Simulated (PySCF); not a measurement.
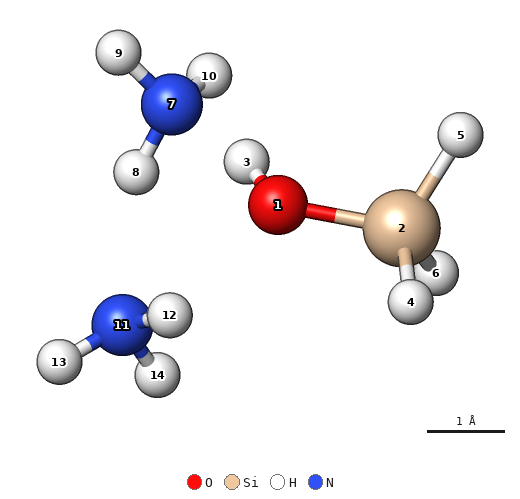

**Figure 1.** The starting structure (ball-and-stick view, seen at a tilt; atoms are numbered from 1 in the order of the input).

SiN₂H₁₀O: geometry relaxation

System: SiN₂H₁₀O, SMILES O[SiH3].N.N.
Method: PBE0-D3(BJ)/def2-SVPD geometry optimisation, gas phase (PySCF 2.14.0).

Input
```
{"job": {"xc": "PBE0", "basis": "def2-SVPD", "d3": "d3bj", "grid": 2, "kind": "geom", "shake": 0.01}, "charge": 0, "multiplicity": 1, "parts": [{"atoms": "0-5", "charge": 0, "multiplicity": 1}, {"atoms": "6-9", "charge": 0, "multiplicity": 1}, {"atoms": "10-13", "charge": 0, "multiplicity": 1}]}
O      0.808615    -0.068640     0.165024
Si    -0.804193     0.187542     0.289621
H      1.218816    -0.902078     0.348191
H     -0.940419     1.572483    -0.159933
H     -1.268195     0.002619     1.658127
H     -1.544019    -0.727157    -0.579667
N      2.125130    -2.368570     0.357083
H      2.360846    -2.296522    -0.640287
H      2.975689    -2.399547     0.903941
H      1.604707    -3.229309     0.524690
N      2.186045    -1.283285    -2.378023
H      1.734917    -0.559837    -1.834412
H      2.939146    -0.829118    -2.882201
H      1.519053    -1.592691    -3.082357
```

The first line tells a small driver script what to run in PySCF; the rest is the geometry in Å.

Command:
```bash
OMP_NUM_THREADS=1 python <driver script> task.json out
```

Output
```
step   0  E = -479.73261709  max force = 0.038599
step   1  E = -479.73787923  max force = 0.002353
step   2  E = -479.73803664  max force = 0.002683
step   3  E = -479.73809934  max force = 0.000488
step   4  E = -479.73811409  max force = 0.000339
optimisation converged
```

Trajectory as extended XYZ (Å, eV, eV/Å), 5 frames, from step=0 to step=4
```
14
Properties=species:S:1:pos:R:3:forces:R:3 step=0 energy=-13054.18943
O     0.8086   -0.0686    0.1650   -0.1758   1.9553  -0.5983
Si   -0.8042    0.1875    0.2896    0.3260   0.1377  -0.1327
H     1.2188   -0.9021    0.3482    0.9573  -1.9849   0.5483
H    -0.9404    1.5725   -0.1599   -0.3734   0.5202  -0.1119
H    -1.2682    0.0026    1.6581   -0.3658  -0.0250   0.6988
H    -1.5440   -0.7272   -0.5797   -0.4683  -0.3717  -0.4056
N     2.1251   -2.3686    0.3571   -0.2320  -0.2938   0.0779
H     2.3609   -2.2965   -0.6403    0.0242  -0.1004   0.0345
H     2.9757   -2.3996    0.9039    0.1230  -0.0348   0.0626
H     1.6047   -3.2293    0.5247    0.1883   0.1323  -0.0790
N     2.1860   -1.2833   -2.3780    0.0949  -0.1951  -0.4117
H     1.7349   -0.5598   -1.8344   -0.2772   0.2692   0.2835
H     2.9392   -0.8291   -2.8822    0.1593  -0.0142  -0.0621
H     1.5191   -1.5927   -3.0824    0.0195   0.0051   0.0957
14
Properties=species:S:1:pos:R:3:forces:R:3 step=1 energy=-13054.33262
O     0.8217   -0.0457    0.0838   -0.0010   0.0607  -0.0030
Si   -0.8141    0.2321    0.2199   -0.0114  -0.0181  -0.0012
H     1.1832   -0.9399    0.3311   -0.1166  -0.0495  -0.0111
H    -1.0846    1.6353   -0.2126    0.0812  -0.0326  -0.0055
H    -1.3072    0.0646    1.6227    0.0195  -0.0268   0.0071
H    -1.6041   -0.6910   -0.6589    0.0107  -0.0088   0.0169
N     1.9829   -2.5129    0.3753    0.0331   0.1210  -0.0370
H     2.2789   -2.4420   -0.6053    0.0339  -0.0078   0.0444
H     2.8131   -2.5083    0.9617   -0.0132  -0.0241  -0.0448
H     1.5127   -3.4019    0.5106   -0.0289   0.0026   0.0089
N     2.3080   -1.1950   -2.3811   -0.0176   0.0561   0.0367
H     1.8585   -0.4975   -1.7845   -0.0051  -0.0290  -0.0019
H     3.0974   -0.7422   -2.8324    0.0234  -0.0260   0.0023
H     1.6438   -1.4268   -3.1138   -0.0080  -0.0178  -0.0118
14
Properties=species:S:1:pos:R:3:forces:R:3 step=2 energy=-13054.33690
O     0.8145   -0.0738    0.0837   -0.1003   0.1380  -0.0248
Si   -0.8151    0.2239    0.2223   -0.0121   0.0130  -0.0054
H     1.1441   -0.9813    0.3251    0.1260  -0.0867   0.0120
H    -1.0544    1.6303   -0.2113    0.0201  -0.0031  -0.0017
H    -1.3039    0.0554    1.6266   -0.0037  -0.0105   0.0040
H    -1.6120   -0.6920   -0.6565   -0.0212  -0.0056   0.0093
N     1.9899   -2.4875    0.3682   -0.0323  -0.0840   0.0183
H     2.2963   -2.4297   -0.6088    0.0099   0.0249  -0.0305
H     2.8176   -2.5028    0.9561    0.0098   0.0200   0.0185
H     1.5044   -3.3695    0.5034    0.0006   0.0118  -0.0109
N     2.3046   -1.1961   -2.3752    0.0004   0.0196  -0.0221
H     1.8524   -0.4988   -1.7814   -0.0032  -0.0122   0.0149
H     3.0999   -0.7492   -2.8229   -0.0033  -0.0191   0.0137
H     1.6447   -1.4312   -3.1114    0.0093  -0.0063   0.0047
14
Properties=species:S:1:pos:R:3:forces:R:3 step=3 energy=-13054.33861
O     0.8129   -0.0601    0.0783   -0.0046   0.0126  -0.0117
Si   -0.8183    0.2241    0.2237   -0.0026   0.0149  -0.0040
H     1.1590   -0.9647    0.3150    0.0204  -0.0251   0.0161
H    -1.0563    1.6304   -0.2087   -0.0051   0.0059  -0.0003
H    -1.3024    0.0520    1.6294    0.0012  -0.0089  -0.0001
H    -1.6172   -0.6928   -0.6529   -0.0081  -0.0041   0.0104
N     1.9885   -2.4908    0.3665   -0.0018  -0.0064   0.0023
H     2.2989   -2.4264   -0.6093    0.0019   0.0007  -0.0172
H     2.8138   -2.5041    0.9583   -0.0024   0.0050   0.0112
H     1.5029   -3.3732    0.4971   -0.0019   0.0141  -0.0115
N     2.3041   -1.1984   -2.3735    0.0011   0.0042  -0.0122
H     1.8504   -0.5031   -1.7784   -0.0016  -0.0001  -0.0045
H     3.1017   -0.7527   -2.8178   -0.0052  -0.0102   0.0143
H     1.6465   -1.4337   -3.1116    0.0088  -0.0027   0.0072
14
Properties=species:S:1:pos:R:3:forces:R:3 step=4 energy=-13054.33901
O     0.8128   -0.0602    0.0770   -0.0070   0.0074  -0.0061
Si   -0.8186    0.2236    0.2254    0.0121   0.0056   0.0025
H     1.1633   -0.9633    0.3167   -0.0038  -0.0132  -0.0029
H    -1.0574    1.6301   -0.2066   -0.0061  -0.0003   0.0015
H    -1.2989    0.0494    1.6321    0.0006  -0.0021   0.0029
H    -1.6215   -0.6941   -0.6469   -0.0018  -0.0006   0.0042
N     1.9880   -2.4878    0.3619    0.0174   0.0041   0.0102
H     2.3033   -2.4226   -0.6127   -0.0037   0.0041  -0.0050
H     2.8095   -2.5024    0.9594   -0.0093  -0.0029   0.0004
H     1.4992   -3.3687    0.4888   -0.0043   0.0050  -0.0067
N     2.3039   -1.2005   -2.3715    0.0011  -0.0023  -0.0052
H     1.8475   -0.5048   -1.7791   -0.0027   0.0018  -0.0014
H     3.1041   -0.7562   -2.8118    0.0028  -0.0026   0.0059
H     1.6500   -1.4371   -3.1122    0.0046  -0.0039  -0.0003
```

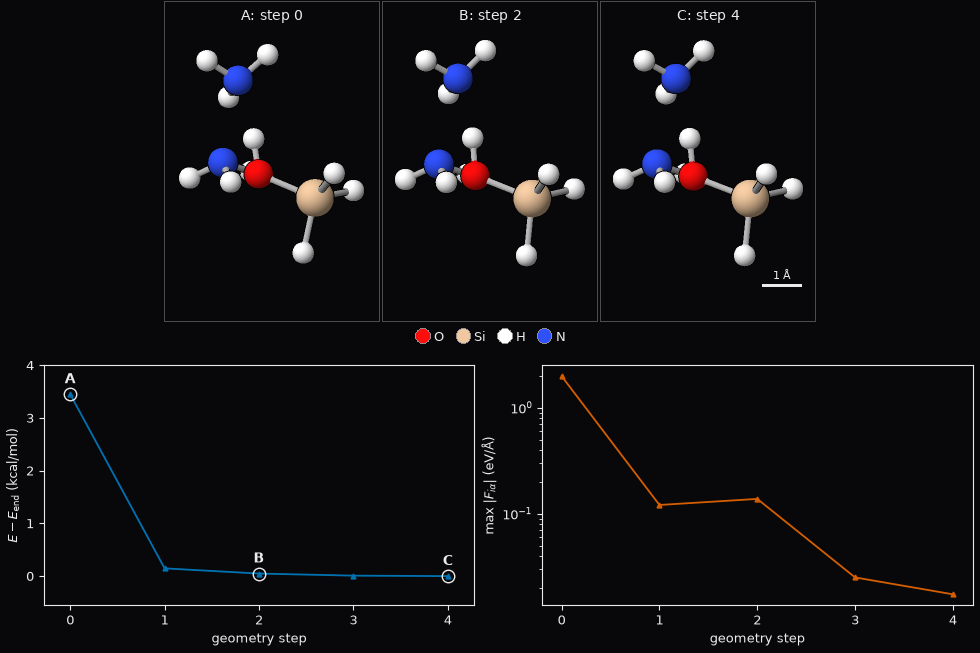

**Figure 2.** Frames of the relaxation (ball-and-stick view, seen at a tilt) above the curves, on which the letters mark them (steps are counted from 0).

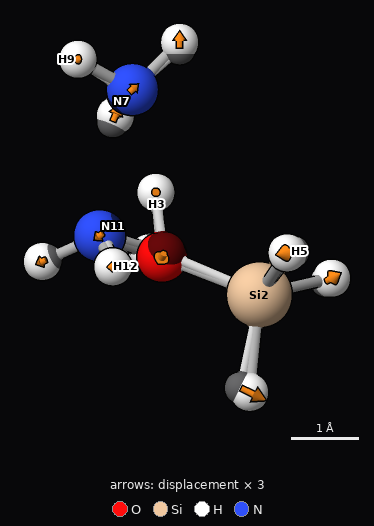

**Figure 3.** Start (faint) and end (solid) with the displacements as orange arrows, magnified 3 times (ball-and-stick view, seen at a tilt). The two geometries are laid on each other by the best rigid fit. The atom that moves furthest after the best rigid fit is H4 (0.15 Å). Largest moves by element: H 0.15 Å, O 0.11 Å, N 0.07 Å, Si 0.02 Å. Distances before and after: O1–H3 0.947 → 0.998 Å, Si2–H5 1.457 → 1.497 Å, Si2–H4 1.462 → 1.491 Å, O1–Si2 1.638 → 1.663 Å. Among the angles that change: Si2–O1–H3 123.3° → 118.5°, O1–Si2–H4 102.5° → 107.0°, H4–Si2–H5 112.3° → 109.3°. After 4 geometry steps the energy has fallen by 3.45 kcal/mol. The largest force component goes from 2 to 0.017 eV/Å. (Atoms are counted from 1 in the order of the input.)

Results in brief

| quantity | value |
| --- | --- |
| outcome | converged |
| total energy | −479.738114 hartree |
| dipole moment | 2.45 D |
| point group | C1 |
| hardware | 1 CPU thread, shared host |
| wall time | 83 s |
| peak memory | 0.78 GiB |

Hardware: one thread of Arm Neoverse N1. The machine was shared with other jobs.
